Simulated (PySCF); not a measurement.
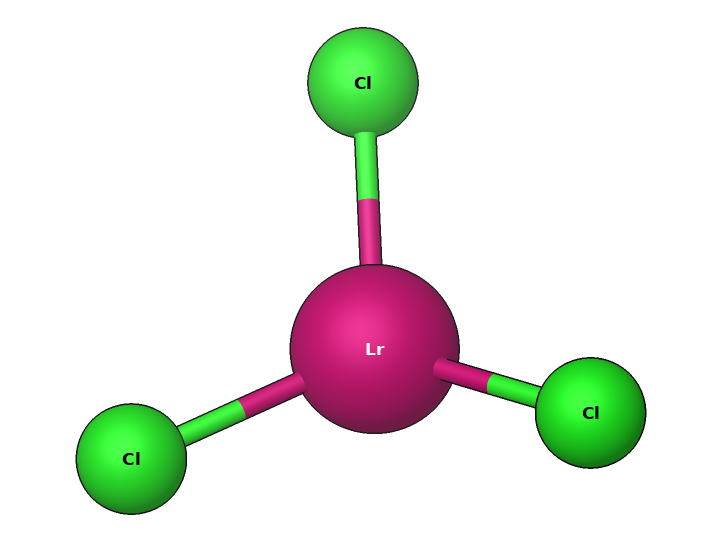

The picture shows a molecular structure as a ball-and-stick model. Every bond is drawn as one stick, whatever its order.

The species is neutral and a spin singlet.

Question: What is the molecular formula?

Answer: LrCl₃, 4 atoms: 1 lawrencium and 3 chlorine.

Question: Give the symmetry (Schoenflies symbol).

Answer: C3v.

The parts below concern this one geometry. Atoms keep their numbers from picture to picture. Computed geometry: PBE/RSC97/def2-TZVP with core potentials optimisation.

### Geometry

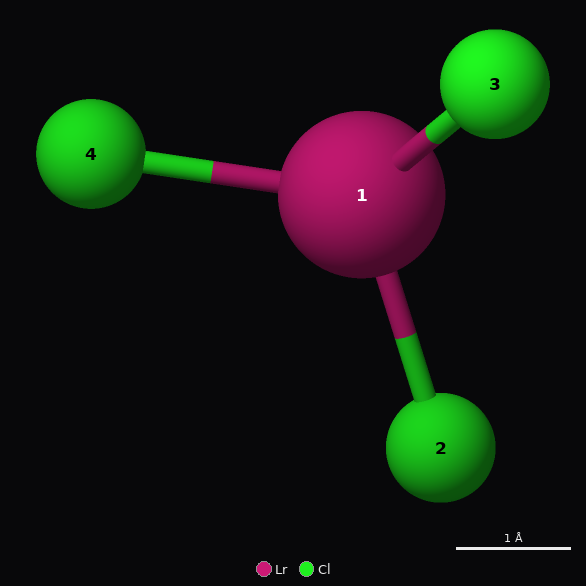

What are the angles Cl2–Lr1–Cl3?

```
      angle  degrees
Cl2–Lr1–Cl3    115.0
```

### Electronic properties

Properties computed with RKS-based PBE, Lr Stuttgart RSC 1997 with ECP60, Cl def2-TZVP; scalar-relativistic core potentials; density fitting (PySCF 2.14.0).

Question: Give the mean static polarisability at this level.

Answer: 76.6 bohr³.

Question: Give the dipole moment at this level.

Answer: 3.33 D.

Question: Estimate the HOMO energy (Kohn–Sham orbital).

Answer: −7.64 eV.

Question: Give the harmonic zero-point energy at this level.

Answer: 7.2 kJ/mol.

### Bond orders

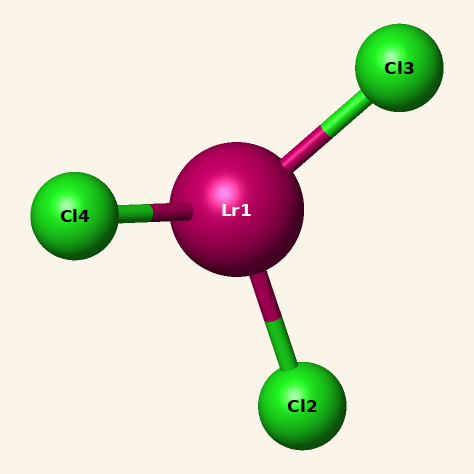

Every bond is drawn as one stick. Computed with PBE/RSC97/def2-TZVP, core potentials on Lr (PySCF 2.14.0).

List the Mayer bond orders of Lr1–Cl2 (one bond of each equivalent set).

```csv
bond,Mayer order,length (Å)
Lr1–Cl2,1.10,2.417
```

### Charges

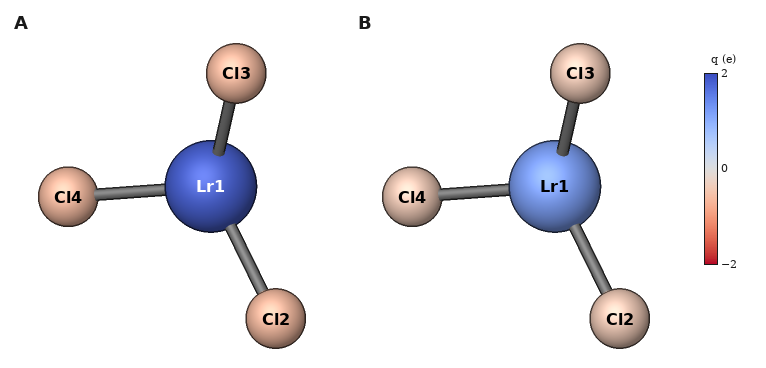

Atomic charges of one calculation by 2 schemes, on one colour scale. Level of theory: PBE/RSC97/def2-TZVP, core potentials on Lr (PySCF 2.14.0).

Question: The schemes are Mulliken, atomic polar tensor. Which panel shows which?

Answer: A atomic polar tensor, B Mulliken.

List the charges (e), one line for each set of equivalent atoms.

| atom | atomic polar tensor | Mulliken |
| --- | --- | --- |
| Lr1 | 1.80 | 1.16 |
| Cl2, Cl3, Cl4 | −0.60 | −0.39 |

Mulliken values depend strongly on the basis set and can even reverse the polarity of a bond. The search tried a few shapes and spins; others may lie lower.

The PySCF run behind this (4 atoms in its input) took 2.1 min (wall time) on 8 threads (processor not recorded).
